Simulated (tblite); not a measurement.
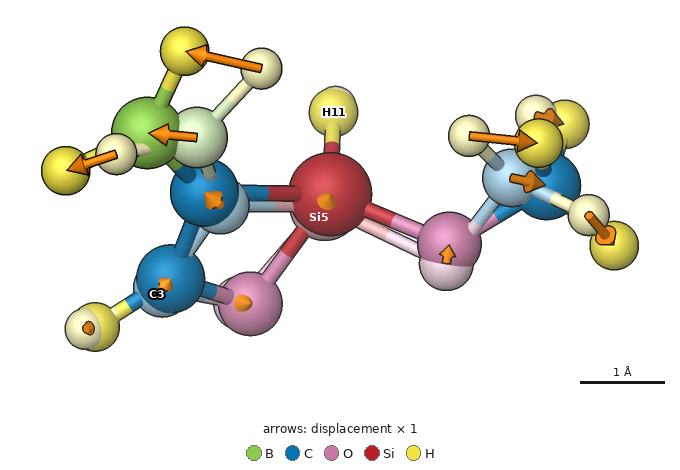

A relaxation of C₃H₇BO₂Si. The starting structure is drawn faded, the final one solid; orange arrows show the displacements, at their true length. The two geometries are superimposed by the best rigid fit.

Style: ball-and-stick. Shown from a free direction.

Method: tblite 0.8.0, GFN2-xTB geometry optimisation, gas phase. 

### What did the optimiser do to the structure, and how much energy did it gain?

The energy falls by 30.2 kcal/mol in 95 geometry steps. An H atom moves most after the best rigid fit: 0.96 Å. Largest moves by element: H 0.96 Å, B 0.61 Å, C 0.48 Å, O 0.34 Å, Si 0.30 Å. Among the contacts that change: C–Si 1.727 → 1.901 Å, O–Si 1.741 → 1.608 Å, C–O 1.447 → 1.353 Å, O–Si 1.657 → 1.712 Å. Bond angles that change, for instance: Si–O–C 108.2° → 128.0°, O–C–H 131.7° → 117.4°, C–Si–O 111.4° → 124.3°.

Timing: the GFN2-xTB geometry optimisation behind this (14 atoms in its input) took 0.54 s of wall time on one thread of Arm Neoverse V1, with a peak memory of 0.18 GiB. The host was shared with other jobs.
